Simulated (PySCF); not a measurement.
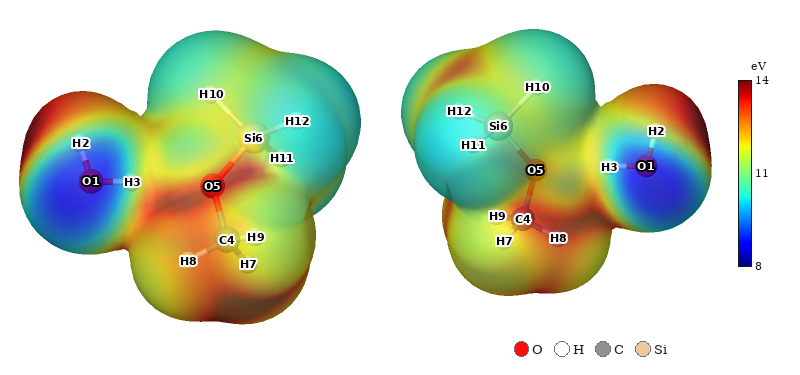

Figure. CH$_{8}$O$_{2}$Si, SMILES `O.CO[SiH3]`. Average local ionisation energy on the surface of electron density 0.001 a.u. (back view left, front view right).

Method: B3LYP/6-311G**; geometry: GFN2-xTB; program: PySCF. The pair's geometry is semi-empirical, so its contact may be too short or too long.

Input

```python
import numpy as np
from pyscf import gto, scf, dft
from pyscf.scf import atom_ks, atom_hf
from scipy.linalg import block_diag

def solve(mol, dm0=None, hcore=None):
    mf = (dft.UKS if mol.spin else dft.RKS)(mol, xc='b3lyp')
    mf.grids.level = 3
    mf = mf.density_fit(auxbasis='def2-universal-jkfit')
    mf.conv_tol, mf.max_cycle = 1e-8, 80
    if hcore is not None:
        mf.get_hcore = lambda *args: hcore
    mf.kernel(dm0)
    if not mf.converged:
        mf = mf.newton().run(mf.mo_coeff, mf.mo_occ, max_cycle=30)
    assert mf.converged, 'SCF not converged'
    return mf

mol = gto.M(atom='''
O     -2.66215     0.51173    -0.03828
H     -2.70149     1.44198     0.18928
H     -1.72871     0.26645    -0.01197
C      0.10396    -1.70328    -0.00917
O      0.09825    -0.30643     0.06873
Si     1.35914     0.71887    -0.01336
H      0.55541    -2.03685    -0.94588
H     -0.92926    -2.04836     0.03544
H      0.66501    -2.13208     0.82395
H      0.63097     1.96765     0.14780
H      2.04698     0.59720    -1.30032
H      2.32059     0.45710     1.06016
''', basis='6-311g**', charge=0, spin=0, verbose=4)
mf = solve(mol)
mf.analyze()
# spherically averaged free atoms, for the promolecule
atm = atom_ks.get_atm_nrks(mol, xc='b3lyp')
pro = block_diag(*[(atm[a[0]][2] * atm[a[0]][3]) @ atm[a[0]][2].T for a in mol._atom])
np.savez('result.npz', e=mf.e_tot, c=mf.mo_coeff, occ=mf.mo_occ, eps=mf.mo_energy, pro=pro, dip=mf.dip_moment(verbose=0), s2=mf.spin_square()[0])
```

Launched as:

```sh
OMP_NUM_THREADS=1 python input.py
```

The run took 14 s on 1 thread of Arm Neoverse V2 (shared host), peak memory 0.51 GiB.

Partitions, critical points and surface values were worked out afterwards from this run's density.

Locate the minima of the map.

Answer. The lowest value is 8.4 eV, 1.8 Å from O1. Further minima include 10.1 eV, 1.5 Å from H11, and at like points elsewhere; 10.4 eV, 1.5 Å from H10; 11.4 eV, 1.4 Å from H9. For comparison, the highest occupied orbital lies at −7.4 eV.
